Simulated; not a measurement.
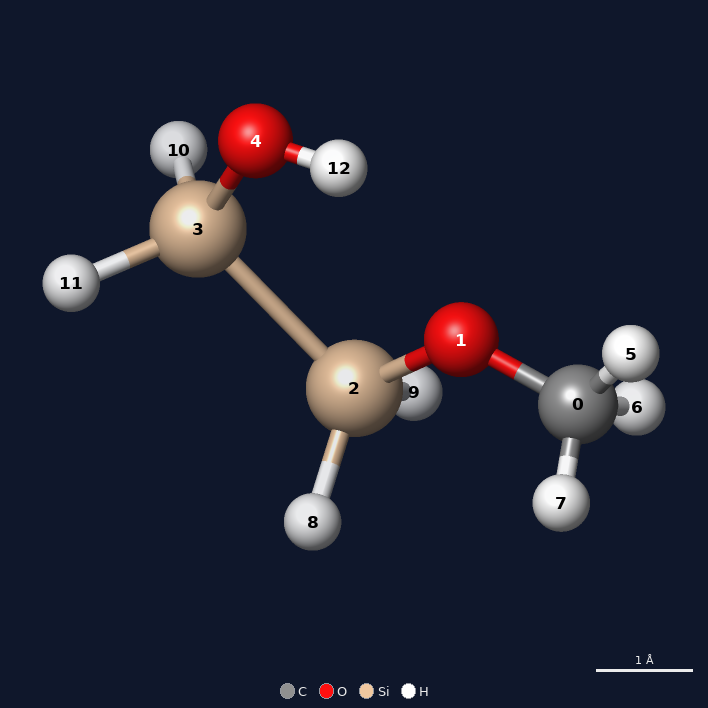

The structure as it stands in the input. Atoms are numbered from 0, in the order of the input.

Input file:

```yaml
crystal:
  periodic: [false, false, false]
  atoms:
    - {symbol: C, position_ang: [-0.976935, 1.535653, -1.341839]}
    - {symbol: O, position_ang: [-0.144993, 0.679266, -0.589613]}
    - {symbol: Si, position_ang: [-0.743945, -0.479697, 0.437571]}
    - {symbol: Si, position_ang: [1.289140, -1.377719, 1.211542]}
    - {symbol: O, position_ang: [2.441756, -0.545094, 0.370275]}
    - {symbol: H, position_ang: [-0.344565, 2.201509, -1.931180]}
    - {symbol: H, position_ang: [-1.612865, 2.144197, -0.689209]}
    - {symbol: H, position_ang: [-1.617583, 0.966407, -2.024650]}
    - {symbol: H, position_ang: [-1.616768, -1.428334, -0.316366]}
    - {symbol: H, position_ang: [-1.603858, 0.154988, 1.480456]}
    - {symbol: H, position_ang: [1.467913, -1.182173, 2.676288]}
    - {symbol: H, position_ang: [1.407552, -2.835660, 0.939075]}
    - {symbol: H, position_ang: [2.075652, 0.131859, -0.207549]}
basis:
  gaussian: {orbitals: def2-SVP}
hamiltonian: {xc: {name: revPBE}, dispersion: d3bjatm}
md: {timestep: 2 fs, n_steps: 20, ensemble: nvt_nose_hoover, temperature: 700, initial_velocities: maxwell_boltzmann, seed: 63}
```

It was started with:

```sh
dft run in.yaml --threads 4 --pin off --events-out ev --progress --plain --max-ram 10444MiB
```

Output (its end):

```
mean field -21003.27505675 eV, -771.8561218045 hartree, gradient 2.0e-5 eV, S^2 0.000000; 1 other end points of the search recorded, 0 dependent functions left out
the calculation of the forces begins
reference -21003.27510966 eV, -771.8561237487 hartree; 29, 29 occupied and 89, 89 virtual orbitals, 1300 factors
md step    20: t =    40.00 fs  T =   309.2 K  F+E_penalty+E_count = -21003.94861118 eV  E_kin = 0.439638 eV  conserved = -21003.54319457 eV  (28 SCF iters, 5 dispersion substeps)
Total energy: -21003.94866408 eV, -771.8808764173 hartree
Atom 0 at    -0.970345     1.577120    -1.359726 Å, force     1.114940    -0.534081     2.148297 eV/Å
Atom 1 at    -0.043199     0.662176    -0.610344 Å, force    -0.627000     0.530993    -1.428925 eV/Å
Atom 2 at    -0.701687    -0.484863     0.430961 Å, force    -1.212564    -1.823782     0.268427 eV/Å
Atom 3 at     1.312291    -1.428676     1.282873 Å, force    -0.242918    -1.066746    -0.248207 eV/Å
Atom 4 at     2.196918    -0.461453     0.305004 Å, force     0.824134     2.023395    -1.938111 eV/Å
Atom 5 at    -0.320577     2.191648    -1.967364 Å, force     0.543459     0.724179    -0.360590 eV/Å
Atom 6 at    -1.368014     2.166074    -0.472370 Å, force    -0.629051    -0.061760    -1.404093 eV/Å
Atom 7 at    -1.657926     1.077250    -2.082436 Å, force    -0.233532    -0.178618     0.708502 eV/Å
Atom 8 at    -1.591341    -1.527111    -0.407336 Å, force     0.600481     0.861698     0.640873 eV/Å
Atom 9 at    -1.589918     0.168371     1.464042 Å, force    -0.087808     0.093865    -0.113669 eV/Å
Atom 10 at     1.746706    -1.158193     2.709877 Å, force    -0.329364    -0.320054    -0.007187 eV/Å
Atom 11 at     1.648978    -2.881531     0.784089 Å, force    -0.501917     0.570319     0.748017 eV/Å
Atom 12 at     1.656997     0.129574    -0.326736 Å, force     0.781142    -0.819408     0.986664 eV/Å
Dipole moment:    -0.507661     0.323573    -0.197693 e Å
```

The calculation finished and met its thresholds.

Run time: the run behind this (13 atoms in its input) needed 18 s of wall time on 4 threads of Intel Xeon Platinum 8488C. The host was shared with other jobs. The program was a development build.
